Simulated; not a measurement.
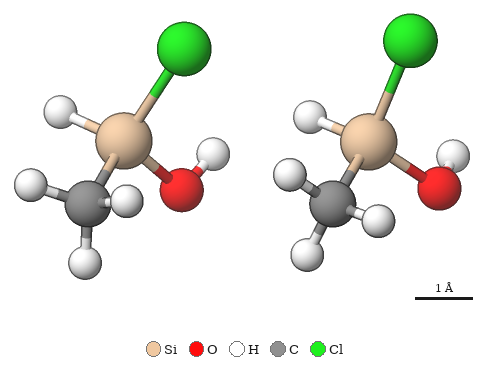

Two geometries of CH5ClOSi, drawn at one scale. One is the start of a relaxation, the other its converged end. Style: ball-and-stick. Shown from a free direction.

Theory: RKS PBE0-D4/STO-3G. (no spin polarisation; force threshold 0.02 eV/Å; at most 40 steps)

Which geometry has the lower energy?

Answer. The right one is the relaxed one. The run prepares the start of a later molecular dynamics calculation, from a guessed geometry. The atom that moves furthest after the best rigid fit is an H atom (0.43 Å). Largest moves by element: H 0.43 Å, Cl 0.35 Å, O 0.33 Å, Si 0.02 Å, C 0.02 Å. Among the contacts that change: C–H 1.110 → 1.094 Å, Cl–Si 2.128 → 2.116 Å, C–Si 1.870 → 1.858 Å, O–Si 1.680 → 1.690 Å. Bond angles that change, for instance: H–Si–Cl 109.5° → 104.4°, Si–O–H 109.5° → 105.4°, C–Si–H 109.5° → 113.1°. Among other motions, groups turn about C–Si by about 35°, O–Si by about 25°. The energy falls by 0.117 eV in 12 accepted moves (14 points after the start). The largest force component goes from 0.7 to 0.0064 eV/Å. The line search rejected the trial steps at points 6, 8 of the run, counted from 0. The forces were under the threshold at step 11 (counted from 0), but the run went on from there.

Limits of the set-up: STO-3G is a minimal basis, so the numbers are rough.

The PBE0-D4/STO-3G relaxation behind this (9 atoms in its input) took 30 s of wall time on one thread of Arm Neoverse V2, with a peak memory of 0.14 GiB. Command: `dft run input.yaml --threads 1 --pin off --max-ram 2048MiB --backend cpu --events-out ev --progress --plain --runs-dir out`. The host was shared with other jobs. The program was a development build.
